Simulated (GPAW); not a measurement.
# Deformation density of Li₃BrO

Li₃BrO (space group Pm3̄m, No. 221), a = 4.014 Å. Plotted is the PBE density from GPAW (a 550 eV cutoff and 5 × 5 × 5 k-points) minus the superposed densities of free spherical atoms, in a plane that holds the shortest O–Li distance. The cell and the atoms were relaxed with PBE first. Red marks more electrons than in the free atoms, blue fewer; grey discs hide the 0.65 Å about each nucleus in or near the plane.

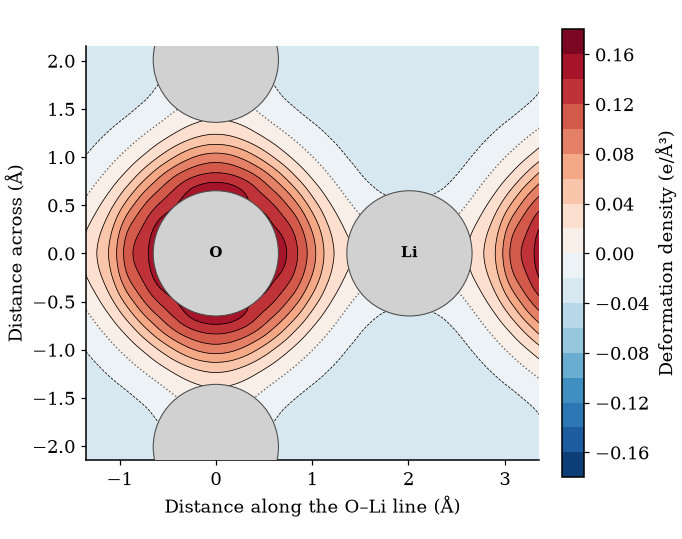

O and Li are 2.01 Å apart. Halfway between them the deformation density is 0.091 e/Å³. Summed over the region nearest to each atom, the charges are O −0.63 e, Br +0.04 e and Li +0.20 e (positive: electrons lost). Charges counted in this way are much smaller than oxidation numbers. The structure is taken as given: this run doesn't tell whether it is the form that the compound takes at room conditions.

Unless a measurement is named, the values are calculated.

The run (GPAW, SCF and density, PBE, Li3BrO, 5 atoms, k-mesh 5×5×5, cutoff 550 eV) took 6.3 s on 4 MPI ranks of Arm Neoverse V1, shared host.
